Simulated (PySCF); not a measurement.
C$_{8}$H$_{6}$OSi (SMILES CC#C[SiH2]C#CC#CC=O)

The calculation's input:

```
{"job": {"kind": "nmr", "xc": "PBE0", "basis": "pcSseg-1"}, "charge": 0, "multiplicity": 1}
C      4.061336     1.285611     0.657057
C      2.810469     0.781114     1.174861
C      1.765955     0.360337     1.604830
Si     0.176233    -0.278840     2.282141
C     -0.974862    -0.451981     0.838607
C     -1.732895    -0.567621    -0.103937
C     -2.581061    -0.699532    -1.147607
C     -3.336584    -0.815100    -2.093099
C     -4.211473    -0.947791    -3.200583
O     -5.349017    -1.343043    -3.162542
H      3.987633     1.426054    -0.421527
H      4.864844     0.579849     0.868557
H      4.299325     2.241897     1.123247
H     -0.415928     0.688392     3.212466
H      0.359935    -1.610371     2.869481
H     -3.731510    -0.640031    -4.154316
```

Run with:

```sh
OMP_NUM_THREADS=1 python probes_run.py task.json out
```

Geometry: GFN2-xTB.

Level of theory: PBE0/pcSseg-1, SCF density, gas phase, non-relativistic in PySCF 2.14.0.

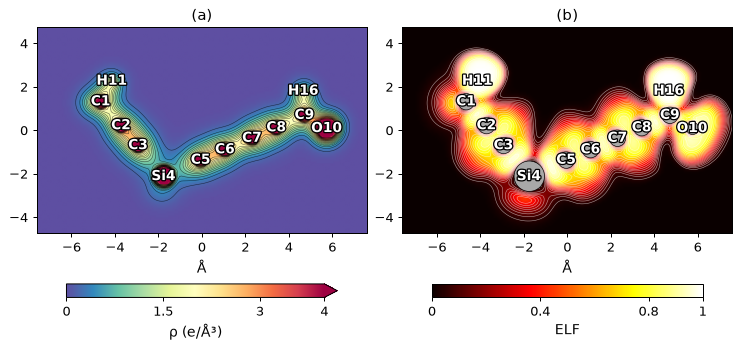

Figure 1. (a) total electron density; (b) electron localisation function on the plane of atoms O10, C9 and H16. Grey discs cover the atomic cores in the ELF map.

**What does the map show?**

Atoms in the plane: C, Si, O and H. C–O (1.20 Å): ρ is about 3.3 e/Å³ halfway; the ELF peaks at about 0.85 between the atoms: a short, multiple covalent bond. C–C (1.21 Å): the density is about 2.7 e/Å³ at the midpoint; the ELF peaks at about 0.85 between the atoms: a multiple bond. C–Si (1.84 Å): the density is about 0.94 e/Å³ at the midpoint; the ELF peaks at about 0.95 between the atoms (a shared electron pair). C–H (1.09 Å): ρ at the midpoint is about 2 e/Å³; the ELF climbs to about 1 towards the hydrogen, as it does in any bond to H (a covalent bond by its length). C–C (1.35 Å): ρ is about 2.1 e/Å³ halfway; the ELF peaks at about 0.95 between the atoms, as expected for localised, covalent bonding. The ELF also peaks beside O10, away from the bonds: lone-pair regions.

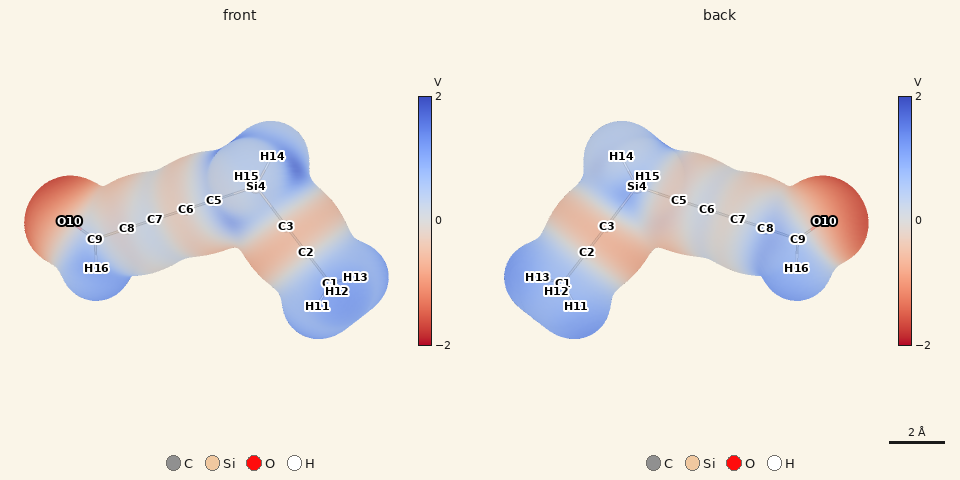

Figure 2. The electrostatic potential painted on the density surface at 0.002 e/bohr³, seen from the front and from behind; red is negative and blue positive.

**Describe the electrostatic potential map.**

The most negative region (about −1.6 V, or −37 kcal/mol for a unit charge) lies over O10, the most positive (about +1.5 V, or +35 kcal/mol for a unit charge) over Si4. O10 is a likely acceptor of a hydrogen bond.

**What dipole moment does the calculation give?**

Its dipole moment is 5.21 D.

Cost: the PBE0/pcSseg-1 NMR shielding run behind this (16 atoms in its input) needed 87 s of wall time on one thread of Arm Neoverse N1, with a peak memory of 0.91 GiB. The host was shared with other jobs, which can slow a run.
